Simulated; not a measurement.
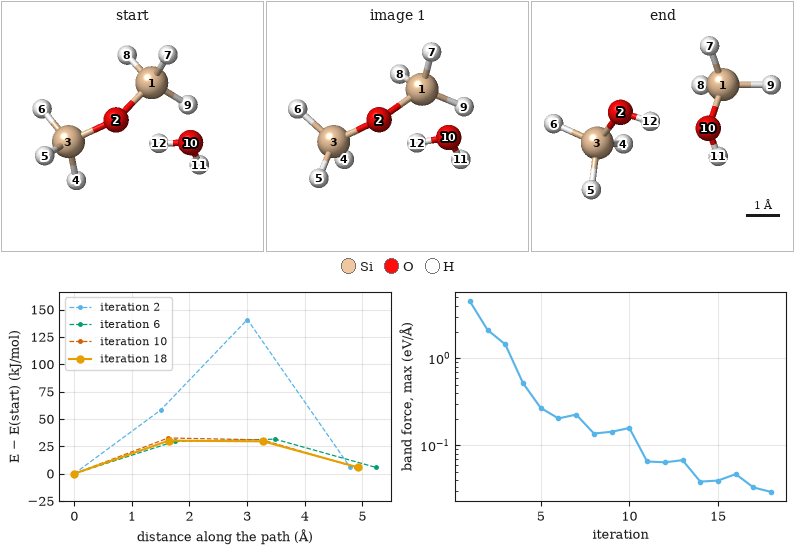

A search for the minimum-energy path of Si₂H₈O₂ by the nudged elastic band. Images are numbered from 0 (start) to 3 (end). The plot follows the band through its iterations. A ball-and-stick model, seen at a tilt.

Computed with RKS revPBE-D4/def2-SVP. Run with 2 movable images; no climbing image; force threshold 0.03 eV/Å; iteration limit 60; starting path through a guess of the saddle point.

**Did the band converge, and can the barrier be trusted?**

The run is converged, with reservations. The band converged in 18 iterations. The largest component of the band force went from 4.5 to 0.029 eV/Å. No image climbed, so unless symmetry puts the highest image on the saddle point, the true maximum along this path can be higher. So few images resolve the path coarsely. The first iteration put the highest image at 276.2 kJ/mol. Forward barrier 30.2 kJ/mol, backward barrier 24.4 kJ/mol, with image 1 at the top; the reaction energy is +5.9 kJ/mol.

Cost: 2.3 min on 2 threads of Intel(R) Xeon(R) Processor @ 2.50GHz (Skylake/Cascade Lake) (shared host), peak memory 0.15 GiB.
